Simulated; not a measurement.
# SiH3Cl (SiClH3): the energy, rung by rung

The species is SiH3Cl (5 atoms), meant as a singlet with charge 0. As SMILES, `[H][Si]([H])([H])Cl`. The shape is that of a GFN2-xTB optimisation.

```xyz
5

Si    0.0003    0.0019   -0.1294
Cl    0.0107   -0.0208    1.8806
H     1.3823    0.0112   -0.5949
H    -0.7007    1.2037   -0.5665
H    -0.6925   -1.1960   -0.5898
```

Each level gives the energy change with the Si1–Cl2 bond stretched from 2.010 to 5.025 Å (eV). The values are calculated.

```
                     level                    kind  program  value (eV)  less FCI/STO-3G  CPU time (all runs)
    HF/STO-3G (restricted)            Hartree–Fock  unnamed        8.05            +3.51               0.23 s
revPBE/STO-3G (restricted)                     GGA  unnamed        5.28            +0.74                2.4 s
 BHLYP/STO-3G (restricted)           global hybrid  unnamed        6.93            +2.39                1.6 s
  PBE0/STO-3G (restricted)           global hybrid  unnamed        6.29            +1.75                  2 s
 HSE06/STO-3G (restricted)  range-separated hybrid  unnamed        6.22            +1.68                2.5 s
B2PLYP/STO-3G (restricted)           double hybrid  unnamed        5.26            +0.72                  2 s
 CCSDT/STO-3G (restricted)   coupled cluster or CI  unnamed        4.55            +0.01               0.43 s
CCSDTQ/STO-3G (restricted)   coupled cluster or CI  unnamed        4.55            +0.01                7.8 s
                FCI/STO-3G      exact in the basis  unnamed        4.54             0.00                2.1 s
```

FCI/STO-3G is exact within its basis and frozen core, so for wave-function methods in that basis the difference is their error; functionals converge differently with the basis, so for them it is only a difference. Spin-restricted single references rise too steeply as a bond breaks, Hartree–Fock most of all. Perturbation and coupled-cluster corrections on them can overshoot downwards. The first shape isn't each level's own minimum. The values span 4.54 to 8.05 eV. All rows use very small basis sets, so even the best lies far from the true value. CPU times are rough (shared hosts): they show what a rung costs within a factor of a few.

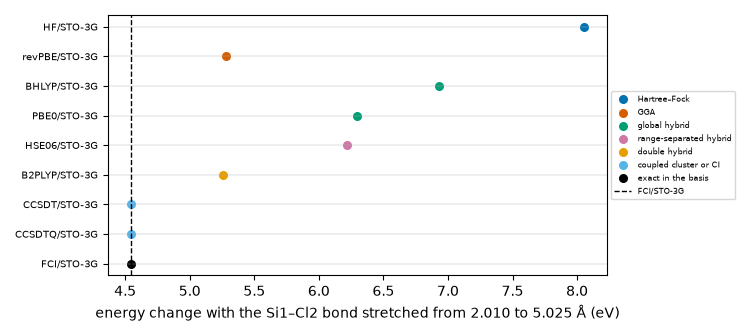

The values of the table, level by level.

Cost: 18 timed runs behind this (inputs of 5 atoms) took 0.12 to 6 s of wall time each (median 0.82 s), on one thread of AMD EPYC 9R14 (Zen 4). Launch command of the longest: `dft run job.yaml --threads 1 --pin off --max-ram 2610MiB --events-out events.jsonl --progress --plain --runs-dir runs`. The machines were shared, so the times are rough. The program was a development build.
